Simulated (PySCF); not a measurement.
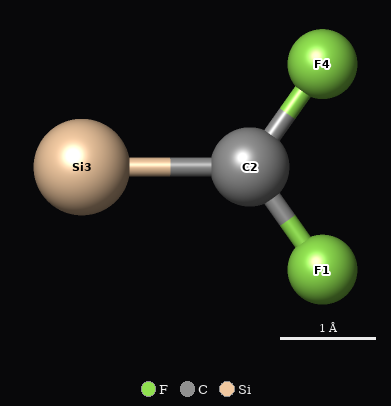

Fig. 1: The structure (ball-and-stick view, seen on its broad side; atoms are numbered from 1 in the order of the input).

## CF2Si: a changed input and its effect

System: CF2Si.
Method of the first run: RKS PBE-D4/def2-TZVPP, density fitting (PySCF 2.14.0).

The geometry comes from this level: PBE0-D4/def2-TZVP. Text and figures count atoms from 1; the logs count them from 0 in places.

Input, the first run:
```python
import json, numpy as np
from pyscf import gto, scf, dft, mp, cc
EV, BOHR = 27.211386245988, 0.529177210903
mol = gto.M(atom="""
F 0.923603 -0.447881 1.825868
C 0.525992 -0.585748 0.568690
Si -0.090049 0.716555 -0.456067
F 0.662038 -1.851588 0.199013
""", basis="def2-tzvpp", charge=0, spin=0, max_memory=4335, verbose=0)
def mean_field(mol, dm=None):
    mf = dft.RKS(mol, xc="pbe").density_fit()
    mf.conv_tol = 1e-9; mf.grids.level = 4
    mf.kernel(dm0=dm)
    if not mf.converged: mf = mf.newton().run(mf.mo_coeff, mf.mo_occ)
    assert mf.converged
    return mf
def d4(mol):
    from pyscf.dispersion.dftd4 import DFTD4Dispersion
    real = gto.M(atom=[(mol.atom_pure_symbol(i), mol.atom_coord(i)) for i in range(4)], unit='B', charge=mol.charge, spin=None, basis='def2-svp', verbose=0)
    r = DFTD4Dispersion(real, xc="pbe", atm=True).get_dispersion(grad=True); return r["energy"], r["gradient"]
def energy_and_gradient(mol, dm=None):
    mf = mean_field(mol, dm); e, g = d4(mol)
    return mf, (mf.e_tot + e) * EV, (mf.nuc_grad_method().kernel()[:4] + g) * EV / BOHR
out = {}
mf = mean_field(mol); e = d4(mol)[0]
out.update(energy=(mf.e_tot + e) * EV, converged=True, dispersion=e * EV)
out['s2'] = mf.spin_square()[0]; out['nelec'] = mol.nelec
print(f"Total energy {out['energy']:.6f} eV, <S^2> {out['s2']:.4f}")
json.dump(out, open("out.json", "w"), default=float)
```

Launched with:
```bash
OMP_NUM_THREADS=2 python run.py
```

Hardware: 2 threads of Arm Neoverse V1, 23 GiB of memory available, shared host.

Output (the first run):
```
Total energy -14338.001360 eV, <S^2> 0.0000
```

For the second run the input was changed thus:
```diff
-    mf = dft.RKS(mol, xc="pbe").density_fit()
+    mf = dft.RKS(mol, xc="pbe0").density_fit()
-    r = DFTD4Dispersion(real, xc="pbe", atm=True).get_dispersion(grad=True); return r["energy"], r["gradient"]
+    r = DFTD4Dispersion(real, xc="pbe0", atm=True).get_dispersion(grad=True); return r["energy"], r["gradient"]
```

How does the second run compare with the first run?

The total energies belong to different models, so their difference says nothing on which is more stable or more accurate. The functional changes from PBE to PBE0.

Output (the second run):
```
Total energy -14338.386875 eV, <S^2> 0.0000
```

The two runs side by side:

```tsv
quantity	the first run	the second run
outcome	converged	converged
total energy (hartree)	−526.911831	−526.925999
basis functions	135	135
wall time (shared host)	7.7 s	6.9 s
```
